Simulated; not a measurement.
Molecular dynamics of CH10GeSi (part 1 of 3)

The run: molecular dynamics of CH10GeSi. Method and program: RKS PBE0-D4/def2-SVP.

It belongs to a series of runs on one base structure; here: dynamics from the highest image of the converged band.

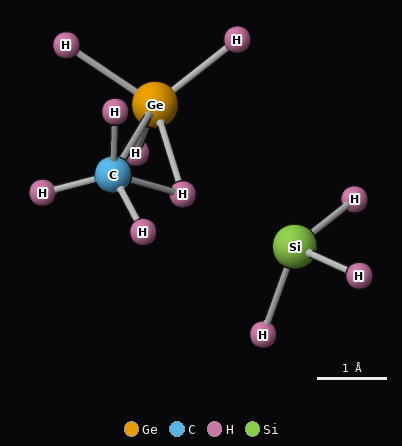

The structure as given in the input (ball-and-stick view, seen at a tilt). Sticks mark near contacts. Bond lengths as drawn: C–Ge 2.28 Å, C–H 1.10 to 1.35 Å, Ge–H 1.53 to 1.76 Å and H–Si 1.51 Å.

## The input
```yaml
crystal:
  periodic: [false, false, false]
  atoms:
    - { symbol: Ge, position_ang: [0.159087, -0.082361, 0.085642] }
    - { symbol: C, position_ang: [-0.26218, 0.159397, 2.310875] }
    - { symbol: H, position_ang: [-1.34983, 0.288926, 2.233077] }
    - { symbol: H, position_ang: [-0.032396, -0.474159, 3.187626] }
    - { symbol: H, position_ang: [0.263205, 1.118513, 2.415699] }
    - { symbol: H, position_ang: [1.617548, 0.196054, -0.294311] }
    - { symbol: H, position_ang: [-0.59304, 1.299572, 0.005547] }
    - { symbol: H, position_ang: [-0.689808, -1.056707, -0.747662] }
    - { symbol: Si, position_ang: [1.209378, -2.633451, 0.964632] }
    - { symbol: H, position_ang: [0.15637, -3.712789, 1.016848] }
    - { symbol: H, position_ang: [1.97497, -2.886577, -0.309849] }
    - { symbol: H, position_ang: [2.172725, -2.952089, 2.082849] }
    - { symbol: H, position_ang: [0.319069, -0.86233, 1.651527] }
basis:
  gaussian: { orbitals: def2-SVP }
hamiltonian:
  xc: pbe0
  dispersion: d4
md:
  timestep: 0.5
  n_steps: 200
  ensemble: nve
  temperature: 100.0
  initial_velocities: maxwell_boltzmann
  seed: 3991
```

Launch command:
```bash
dft run input.yaml --threads 4 --pin off --max-ram 5120MiB --backend cpu --events-out ev --progress --plain --runs-dir out
```

## Output
```
Engine: dft, aarch64-unknown-linux-gnu
Functional definition: PBE0
  parameter a = 0.25
  parameter kappa = 0.804
  parameter beta = 0.06672455060314922
  exchange = (1 - a)*pbe_x(kappa = kappa, mu = beta*pi^2/3) + a*exact_x
  correlation = pbe_c(beta = beta)
1236 factors; integrals over basis functions are off by at most 3.0e-4 eV
mean field evaluation 1: about -65565.6817 eV, gradient 4.0e1 eV
mean field evaluation 2: about -65563.4437 eV, gradient 4.7e1 eV
mean field evaluation 4: about -65569.2546 eV, gradient 1.8e0 eV
mean field evaluation 8: about -65569.2714 eV, gradient 9.2e-2 eV
mean field evaluation 16: about -65569.2715 eV, gradient 6.0e-6 eV
mean field -65569.27146299 eV, -2409.6262818163 hartree, gradient 6.0e-6 eV, S^2 0.000000; 0 other end points of the search recorded, 0 dependent functions left out
the calculation of the forces begins
reference -65569.27149418 eV, -2409.6262829627 hartree; 31, 31 occupied and 83, 83 virtual orbitals, 1236 factors
md step     0: t =     0.00 fs  T =   100.0 K  F+E_penalty+E_count = -65569.49088207 eV  E_kin = 0.142186 eV  conserved = -65569.34869607 eV  (26 SCF iters)
these checks for a lower state are left out or cut short: starts, cluster_reference, orbital_swaps, neighbouring_geometries, increment
1236 factors; integrals over basis functions are off by at most 2.9e-4 eV
mean field -65569.26885376 eV, -2409.6261859288 hartree, gradient 1.5e-5 eV, S^2 0.000000; 0 other end points of the search recorded, 0 dependent functions left out
the calculation of the forces begins
reference -65569.26888497 eV, -2409.6261870758 hartree; 31, 31 occupied and 83, 83 virtual orbitals, 1236 factors
md step     1: t =     0.50 fs  T =    98.3 K  F+E_penalty+E_count = -65569.48837384 eV  E_kin = 0.139712 eV  conserved = -65569.34866225 eV  (23 SCF iters)
[... from here on the SCF iterations and repeated set-up lines of each step are left out, up to the last step ...]
md step     2: t =     1.00 fs  T =    93.3 K  F+E_penalty+E_count = -65569.48127315 eV  E_kin = 0.132699 eV  conserved = -65569.34857432 eV  (23 SCF iters)
md step     3: t =     1.50 fs  T =    86.2 K  F+E_penalty+E_count = -65569.47095957 eV  E_kin = 0.122505 eV  conserved = -65569.34845475 eV  (23 SCF iters)
md step     4: t =     2.00 fs  T =    78.1 K  F+E_penalty+E_count = -65569.45931256 eV  E_kin = 0.110980 eV  conserved = -65569.34833291 eV  (23 SCF iters)
md step     5: t =     2.50 fs  T =    70.3 K  F+E_penalty+E_count = -65569.44825002 eV  E_kin = 0.100014 eV  conserved = -65569.34823617 eV  (23 SCF iters)
md step     6: t =     3.00 fs  T =    64.1 K  F+E_penalty+E_count = -65569.43929816 eV  E_kin = 0.091115 eV  conserved = -65569.34818288 eV  (23 SCF iters)
md step     7: t =     3.50 fs  T =    59.9 K  F+E_penalty+E_count = -65569.43330373 eV  E_kin = 0.085126 eV  conserved = -65569.34817782 eV  (23 SCF iters)
md step     8: t =     4.00 fs  T =    57.8 K  F+E_penalty+E_count = -65569.43035246 eV  E_kin = 0.082139 eV  conserved = -65569.34821340 eV  (22 SCF iters)
md step     9: t =     4.50 fs  T =    57.4 K  F+E_penalty+E_count = -65569.42988850 eV  E_kin = 0.081616 eV  conserved = -65569.34827278 eV  (24 SCF iters)
md step    10: t =     5.00 fs  T =    58.1 K  F+E_penalty+E_count = -65569.43097867 eV  E_kin = 0.082643 eV  conserved = -65569.34833596 eV  (24 SCF iters)
md step    11: t =     5.50 fs  T =    59.2 K  F+E_penalty+E_count = -65569.43262799 eV  E_kin = 0.084242 eV  conserved = -65569.34838577 eV  (24 SCF iters)
md step    12: t =     6.00 fs  T =    60.2 K  F+E_penalty+E_count = -65569.43405001 eV  E_kin = 0.085637 eV  conserved = -65569.34841288 eV  (24 SCF iters)
md step    13: t =     6.50 fs  T =    60.8 K  F+E_penalty+E_count = -65569.43481456 eV  E_kin = 0.086396 eV  conserved = -65569.34841815 eV  (24 SCF iters)
md step    14: t =     7.00 fs  T =    60.8 K  F+E_penalty+E_count = -65569.43483657 eV  E_kin = 0.086426 eV  conserved = -65569.34841077 eV  (24 SCF iters)
md step    15: t =     7.50 fs  T =    60.4 K  F+E_penalty+E_count = -65569.43422927 eV  E_kin = 0.085825 eV  conserved = -65569.34840477 eV  (24 SCF iters)
md step    16: t =     8.00 fs  T =    59.6 K  F+E_penalty+E_count = -65569.43309434 eV  E_kin = 0.084685 eV  conserved = -65569.34840957 eV  (25 SCF iters)
md step    17: t =     8.50 fs  T =    58.3 K  F+E_penalty+E_count = -65569.43136660 eV  E_kin = 0.082940 eV  conserved = -65569.34842621 eV  (25 SCF iters)
md step    18: t =     9.00 fs  T =    56.5 K  F+E_penalty+E_count = -65569.42879878 eV  E_kin = 0.080353 eV  conserved = -65569.34844580 eV  (25 SCF iters)
md step    19: t =     9.50 fs  T =    53.9 K  F+E_penalty+E_count = -65569.42510926 eV  E_kin = 0.076658 eV  conserved = -65569.34845122 eV  (25 SCF iters)
md step    20: t =    10.00 fs  T =    50.5 K  F+E_penalty+E_count = -65569.42023607 eV  E_kin = 0.071808 eV  conserved = -65569.34842759 eV  (24 SCF iters)
md step    21: t =    10.50 fs  T =    46.6 K  F+E_penalty+E_count = -65569.41456553 eV  E_kin = 0.066197 eV  conserved = -65569.34836858 eV  (27 SCF iters)
md step    22: t =    11.00 fs  T =    42.7 K  F+E_penalty+E_count = -65569.40902246 eV  E_kin = 0.060740 eV  conserved = -65569.34828276 eV  (24 SCF iters)
md step    23: t =    11.50 fs  T =    39.9 K  F+E_penalty+E_count = -65569.40495167 eV  E_kin = 0.056764 eV  conserved = -65569.34818806 eV  (24 SCF iters)
md step    24: t =    12.00 fs  T =    39.2 K  F+E_penalty+E_count = -65569.40383166 eV  E_kin = 0.055724 eV  conserved = -65569.34810786 eV  (24 SCF iters)
md step    25: t =    12.50 fs  T =    41.4 K  F+E_penalty+E_count = -65569.40691476 eV  E_kin = 0.058854 eV  conserved = -65569.34806117 eV  (23 SCF iters)
md step    26: t =    13.00 fs  T =    47.0 K  F+E_penalty+E_count = -65569.41493580 eV  E_kin = 0.066881 eV  conserved = -65569.34805431 eV  (24 SCF iters)
md step    27: t =    13.50 fs  T =    56.2 K  F+E_penalty+E_count = -65569.42800861 eV  E_kin = 0.079930 eV  conserved = -65569.34807852 eV  (24 SCF iters)
md step    28: t =    14.00 fs  T =    68.7 K  F+E_penalty+E_count = -65569.44576164 eV  E_kin = 0.097650 eV  conserved = -65569.34811146 eV  (24 SCF iters)
md step    29: t =    14.50 fs  T =    84.1 K  F+E_penalty+E_count = -65569.46768974 eV  E_kin = 0.119568 eV  conserved = -65569.34812180 eV  (25 SCF iters)
md step    30: t =    15.00 fs  T =   102.4 K  F+E_penalty+E_count = -65569.49364206 eV  E_kin = 0.145564 eV  conserved = -65569.34807786 eV  (25 SCF iters)
md step    31: t =    15.50 fs  T =   124.0 K  F+E_penalty+E_count = -65569.52433255 eV  E_kin = 0.176380 eV  conserved = -65569.34795224 eV  (25 SCF iters)
md step    32: t =    16.00 fs  T =   150.5 K  F+E_penalty+E_count = -65569.56177890 eV  E_kin = 0.214048 eV  conserved = -65569.34773100 eV  (25 SCF iters)
md step    33: t =    16.50 fs  T =   184.4 K  F+E_penalty+E_count = -65569.60955712 eV  E_kin = 0.262138 eV  conserved = -65569.34741893 eV  (25 SCF iters)
md step    34: t =    17.00 fs  T =   229.1 K  F+E_penalty+E_count = -65569.67274954 eV  E_kin = 0.325692 eV  conserved = -65569.34705790 eV  (25 SCF iters)
md step    35: t =    17.50 fs  T =   288.8 K  F+E_penalty+E_count = -65569.75738731 eV  E_kin = 0.410655 eV  conserved = -65569.34673279 eV  (25 SCF iters)
md step    36: t =    18.00 fs  T =   367.6 K  F+E_penalty+E_count = -65569.86927281 eV  E_kin = 0.522714 eV  conserved = -65569.34655873 eV  (24 SCF iters, 3 dispersion substeps)
md step    37: t =    18.50 fs  T =   467.9 K  F+E_penalty+E_count = -65570.01204940 eV  E_kin = 0.665329 eV  conserved = -65569.34672015 eV  (24 SCF iters, 3 dispersion substeps)
md step    38: t =    19.00 fs  T =   588.8 K  F+E_penalty+E_count = -65570.18462748 eV  E_kin = 0.837163 eV  conserved = -65569.34746471 eV  (25 SCF iters, 3 dispersion substeps)
md step    39: t =    19.50 fs  T =   723.6 K  F+E_penalty+E_count = -65570.37787539 eV  E_kin = 1.028795 eV  conserved = -65569.34907991 eV  (24 SCF iters, 3 dispersion substeps)
md step    40: t =    20.00 fs  T =   857.3 K  F+E_penalty+E_count = -65570.57083277 eV  E_kin = 1.219027 eV  conserved = -65569.35180596 eV  (24 SCF iters, 3 dispersion substeps)
md step    41: t =    20.50 fs  T =   965.1 K  F+E_penalty+E_count = -65570.72779334 eV  E_kin = 1.372198 eV  conserved = -65569.35559510 eV  (23 SCF iters, 3 dispersion substeps)
md step    42: t =    21.00 fs  T =  1013.2 K  F+E_penalty+E_count = -65570.80027994 eV  E_kin = 1.440636 eV  conserved = -65569.35964357 eV  (23 SCF iters, 3 dispersion substeps)
md step    43: t =    21.50 fs  T =   969.8 K  F+E_penalty+E_count = -65570.74074489 eV  E_kin = 1.378864 eV  conserved = -65569.36188090 eV  (23 SCF iters, 3 dispersion substeps)
md step    44: t =    22.00 fs  T =   826.2 K  F+E_penalty+E_count = -65570.53408680 eV  E_kin = 1.174759 eV  conserved = -65569.35932809 eV  (24 SCF iters, 3 dispersion substeps)
md step    45: t =    22.50 fs  T =   624.7 K  F+E_penalty+E_count = -65570.23890292 eV  E_kin = 0.888236 eV  conserved = -65569.35066727 eV  (24 SCF iters, 3 dispersion substeps)
md step    46: t =    23.00 fs  T =   463.2 K  F+E_penalty+E_count = -65569.99895626 eV  E_kin = 0.658674 eV  conserved = -65569.34028217 eV  (24 SCF iters, 3 dispersion substeps)
md step    47: t =    23.50 fs  T =   447.2 K  F+E_penalty+E_count = -65569.97286080 eV  E_kin = 0.635831 eV  conserved = -65569.33702935 eV  (24 SCF iters, 3 dispersion substeps)
md step    48: t =    24.00 fs  T =   608.1 K  F+E_penalty+E_count = -65570.20878335 eV  E_kin = 0.864585 eV  conserved = -65569.34419804 eV  (24 SCF iters, 3 dispersion substeps)
md step    49: t =    24.50 fs  T =   875.5 K  F+E_penalty+E_count = -65570.59975802 eV  E_kin = 1.244818 eV  conserved = -65569.35493991 eV  (24 SCF iters, 3 dispersion substeps)
md step    50: t =    25.00 fs  T =  1136.6 K  F+E_penalty+E_count = -65570.97758384 eV  E_kin = 1.616113 eV  conserved = -65569.36147070 eV  (24 SCF iters, 3 dispersion substeps)
md step    51: t =    25.50 fs  T =  1311.7 K  F+E_penalty+E_count = -65571.22712665 eV  E_kin = 1.865025 eV  conserved = -65569.36210119 eV  (24 SCF iters, 3 dispersion substeps)
md step    52: t =    26.00 fs  T =  1378.8 K  F+E_penalty+E_count = -65571.31965149 eV  E_kin = 1.960422 eV  conserved = -65569.35922915 eV  (23 SCF iters, 3 dispersion substeps)
md step    53: t =    26.50 fs  T =  1356.0 K  F+E_penalty+E_count = -65571.28361942 eV  E_kin = 1.928110 eV  conserved = -65569.35550970 eV  (23 SCF iters, 3 dispersion substeps)
md step    54: t =    27.00 fs  T =  1275.8 K  F+E_penalty+E_count = -65571.16640464 eV  E_kin = 1.814069 eV  conserved = -65569.35233591 eV  (23 SCF iters, 3 dispersion substeps)
md step    55: t =    27.50 fs  T =  1168.6 K  F+E_penalty+E_count = -65571.01173410 eV  E_kin = 1.661654 eV  conserved = -65569.35008025 eV  (23 SCF iters, 3 dispersion substeps)
md step    56: t =    28.00 fs  T =  1057.5 K  F+E_penalty+E_count = -65570.85221838 eV  E_kin = 1.503593 eV  conserved = -65569.34862529 eV  (24 SCF iters, 3 dispersion substeps)
md step    57: t =    28.50 fs  T =   957.9 K  F+E_penalty+E_count = -65570.70972627 eV  E_kin = 1.361992 eV  conserved = -65569.34773460 eV  (24 SCF iters, 3 dispersion substeps)
md step    58: t =    29.00 fs  T =   879.8 K  F+E_penalty+E_count = -65570.59816351 eV  E_kin = 1.250971 eV  conserved = -65569.34719265 eV  (24 SCF iters, 3 dispersion substeps)
md step    59: t =    29.50 fs  T =   829.5 K  F+E_penalty+E_count = -65570.52620881 eV  E_kin = 1.179363 eV  conserved = -65569.34684537 eV  (24 SCF iters, 3 dispersion substeps)
md step    60: t =    30.00 fs  T =   810.7 K  F+E_penalty+E_count = -65570.49935845 eV  E_kin = 1.152756 eV  conserved = -65569.34660282 eV  (24 SCF iters, 3 dispersion substeps)
md step    61: t =    30.50 fs  T =   826.3 K  F+E_penalty+E_count = -65570.52130022 eV  E_kin = 1.174858 eV  conserved = -65569.34644240 eV  (24 SCF iters, 3 dispersion substeps)
md step    62: t =    31.00 fs  T =   877.7 K  F+E_penalty+E_count = -65570.59443577 eV  E_kin = 1.248028 eV  conserved = -65569.34640765 eV  (24 SCF iters, 3 dispersion substeps)
md step    63: t =    31.50 fs  T =   965.5 K  F+E_penalty+E_count = -65570.71935313 eV  E_kin = 1.372748 eV  conserved = -65569.34660493 eV  (23 SCF iters, 3 dispersion substeps)
md step    64: t =    32.00 fs  T =  1087.3 K  F+E_penalty+E_count = -65570.89324073 eV  E_kin = 1.546042 eV  conserved = -65569.34719877 eV  (23 SCF iters, 3 dispersion substeps)
md step    65: t =    32.50 fs  T =  1237.1 K  F+E_penalty+E_count = -65571.10734436 eV  E_kin = 1.758954 eV  conserved = -65569.34839028 eV  (24 SCF iters, 3 dispersion substeps)
md step    66: t =    33.00 fs  T =  1402.1 K  F+E_penalty+E_count = -65571.34403321 eV  E_kin = 1.993658 eV  conserved = -65569.35037514 eV  (23 SCF iters, 3 dispersion substeps)
md step    67: t =    33.50 fs  T =  1562.1 K  F+E_penalty+E_count = -65571.57432720 eV  E_kin = 2.221050 eV  conserved = -65569.35327735 eV  (23 SCF iters, 3 dispersion substeps)
md step    68: t =    34.00 fs  T =  1687.9 K  F+E_penalty+E_count = -65571.75692452 eV  E_kin = 2.399950 eV  conserved = -65569.35697432 eV  (23 SCF iters, 3 dispersion substeps)
md step    69: t =    34.50 fs  T =  1744.8 K  F+E_penalty+E_count = -65571.84150892 eV  E_kin = 2.480791 eV  conserved = -65569.36071778 eV  (23 SCF iters, 3 dispersion substeps)
md step    70: t =    35.00 fs  T =  1701.4 K  F+E_penalty+E_count = -65571.78184429 eV  E_kin = 2.419189 eV  conserved = -65569.36265493 eV  (23 SCF iters, 3 dispersion substeps)
md step    71: t =    35.50 fs  T =  1550.5 K  F+E_penalty+E_count = -65571.56454479 eV  E_kin = 2.204549 eV  conserved = -65569.35999535 eV  (23 SCF iters, 3 dispersion substeps)
md step    72: t =    36.00 fs  T =  1333.6 K  F+E_penalty+E_count = -65571.24761827 eV  E_kin = 1.896216 eV  conserved = -65569.35140230 eV  (24 SCF iters, 3 dispersion substeps)
md step    73: t =    36.50 fs  T =  1147.6 K  F+E_penalty+E_count = -65570.97262649 eV  E_kin = 1.631786 eV  conserved = -65569.34084068 eV  (24 SCF iters, 3 dispersion substeps)
md step    74: t =    37.00 fs  T =  1099.7 K  F+E_penalty+E_count = -65570.90044155 eV  E_kin = 1.563605 eV  conserved = -65569.33683646 eV  (24 SCF iters, 3 dispersion substeps)
md step    75: t =    37.50 fs  T =  1228.7 K  F+E_penalty+E_count = -65571.09027685 eV  E_kin = 1.747087 eV  conserved = -65569.34319029 eV  (24 SCF iters, 3 dispersion substeps)
md step    76: t =    38.00 fs  T =  1472.9 K  F+E_penalty+E_count = -65571.44798841 eV  E_kin = 2.094216 eV  conserved = -65569.35377199 eV  (24 SCF iters, 3 dispersion substeps)
md step    77: t =    38.50 fs  T =  1722.2 K  F+E_penalty+E_count = -65571.80952567 eV  E_kin = 2.448793 eV  conserved = -65569.36073225 eV  (24 SCF iters, 3 dispersion substeps)
md step    78: t =    39.00 fs  T =  1893.9 K  F+E_penalty+E_count = -65572.05473894 eV  E_kin = 2.692847 eV  conserved = -65569.36189225 eV  (24 SCF iters, 3 dispersion substeps)
md step    79: t =    39.50 fs  T =  1960.7 K  F+E_penalty+E_count = -65572.14717909 eV  E_kin = 2.787840 eV  conserved = -65569.35933951 eV  (24 SCF iters, 3 dispersion substeps)
md step    80: t =    40.00 fs  T =  1937.0 K  F+E_penalty+E_count = -65572.10978247 eV  E_kin = 2.754082 eV  conserved = -65569.35570003 eV  (24 SCF iters, 3 dispersion substeps)
md step    81: t =    40.50 fs  T =  1853.4 K  F+E_penalty+E_count = -65571.98772645 eV  E_kin = 2.635278 eV  conserved = -65569.35244796 eV  (24 SCF iters, 3 dispersion substeps)
md step    82: t =    41.00 fs  T =  1740.8 K  F+E_penalty+E_count = -65571.82517719 eV  E_kin = 2.475132 eV  conserved = -65569.35004555 eV  (24 SCF iters, 3 dispersion substeps)
md step    83: t =    41.50 fs  T =  1623.6 K  F+E_penalty+E_count = -65571.65692795 eV  E_kin = 2.308466 eV  conserved = -65569.34846204 eV  (24 SCF iters, 3 dispersion substeps)
md step    84: t =    42.00 fs  T =  1519.0 K  F+E_penalty+E_count = -65571.50739016 eV  E_kin = 2.159800 eV  conserved = -65569.34758967 eV  (24 SCF iters, 3 dispersion substeps)
md step    85: t =    42.50 fs  T =  1435.9 K  F+E_penalty+E_count = -65571.38885532 eV  E_kin = 2.041630 eV  conserved = -65569.34722500 eV  (24 SCF iters, 3 dispersion substeps)
md step    86: t =    43.00 fs  T =  1376.2 K  F+E_penalty+E_count = -65571.30374889 eV  E_kin = 1.956697 eV  conserved = -65569.34705198 eV  (24 SCF iters, 3 dispersion substeps)
md step    87: t =    43.50 fs  T =  1341.0 K  F+E_penalty+E_count = -65571.25370502 eV  E_kin = 1.906652 eV  conserved = -65569.34705338 eV  (24 SCF iters, 3 dispersion substeps)
md step    88: t =    44.00 fs  T =  1330.9 K  F+E_penalty+E_count = -65571.23959417 eV  E_kin = 1.892388 eV  conserved = -65569.34720580 eV  (24 SCF iters, 3 dispersion substeps)
md step    89: t =    44.50 fs  T =  1344.9 K  F+E_penalty+E_count = -65571.25976085 eV  E_kin = 1.912322 eV  conserved = -65569.34743916 eV  (24 SCF iters, 3 dispersion substeps)
md step    90: t =    45.00 fs  T =  1380.6 K  F+E_penalty+E_count = -65571.31077780 eV  E_kin = 1.963077 eV  conserved = -65569.34770079 eV  (24 SCF iters, 3 dispersion substeps)
md step    91: t =    45.50 fs  T =  1435.0 K  F+E_penalty+E_count = -65571.38834472 eV  E_kin = 2.040374 eV  conserved = -65569.34797060 eV  (24 SCF iters, 3 dispersion substeps)
md step    92: t =    46.00 fs  T =  1504.6 K  F+E_penalty+E_count = -65571.48759544 eV  E_kin = 2.139343 eV  conserved = -65569.34825277 eV  (23 SCF iters, 3 dispersion substeps)
md step    93: t =    46.50 fs  T =  1585.7 K  F+E_penalty+E_count = -65571.60316200 eV  E_kin = 2.254617 eV  conserved = -65569.34854521 eV  (23 SCF iters, 3 dispersion substeps)
md step    94: t =    47.00 fs  T =  1675.0 K  F+E_penalty+E_count = -65571.73048337 eV  E_kin = 2.381636 eV  conserved = -65569.34884689 eV  (23 SCF iters, 3 dispersion substeps)
md step    95: t =    47.50 fs  T =  1770.5 K  F+E_penalty+E_count = -65571.86674548 eV  E_kin = 2.517413 eV  conserved = -65569.34933239 eV  (23 SCF iters, 3 dispersion substeps)
md step    96: t =    48.00 fs  T =  1867.9 K  F+E_penalty+E_count = -65572.00602344 eV  E_kin = 2.655856 eV  conserved = -65569.35016697 eV  (23 SCF iters, 3 dispersion substeps)
md step    97: t =    48.50 fs  T =  1958.1 K  F+E_penalty+E_count = -65572.13563142 eV  E_kin = 2.784203 eV  conserved = -65569.35142845 eV  (24 SCF iters, 3 dispersion substeps)
md step    98: t =    49.00 fs  T =  2028.1 K  F+E_penalty+E_count = -65572.23678570 eV  E_kin = 2.883653 eV  conserved = -65569.35313263 eV  (24 SCF iters, 3 dispersion substeps)
md step    99: t =    49.50 fs  T =  2061.3 K  F+E_penalty+E_count = -65572.28593532 eV  E_kin = 2.930874 eV  conserved = -65569.35506105 eV  (23 SCF iters, 3 dispersion substeps)
md step   100: t =    50.00 fs  T =  2041.1 K  F+E_penalty+E_count = -65572.25868178 eV  E_kin = 2.902127 eV  conserved = -65569.35655513 eV  (23 SCF iters, 3 dispersion substeps)
md step   101: t =    50.50 fs  T =  1957.7 K  F+E_penalty+E_count = -65572.14005973 eV  E_kin = 2.783641 eV  conserved = -65569.35641912 eV  (22 SCF iters, 3 dispersion substeps)
md step   102: t =    51.00 fs  T =  1820.3 K  F+E_penalty+E_count = -65571.94173217 eV  E_kin = 2.588261 eV  conserved = -65569.35347118 eV  (22 SCF iters, 3 dispersion substeps)
md step   103: t =    51.50 fs  T =  1666.2 K  F+E_penalty+E_count = -65571.71702771 eV  E_kin = 2.369059 eV  conserved = -65569.34796899 eV  (23 SCF iters, 3 dispersion substeps)
```

Cost: the PBE0-D4/def2-SVP dynamics run behind this (13 atoms in its input) took 5.4 min of wall time on 4 threads of Arm Neoverse V1, with a peak memory of 0.28 GiB. The host was shared with other jobs. The program was a development build.
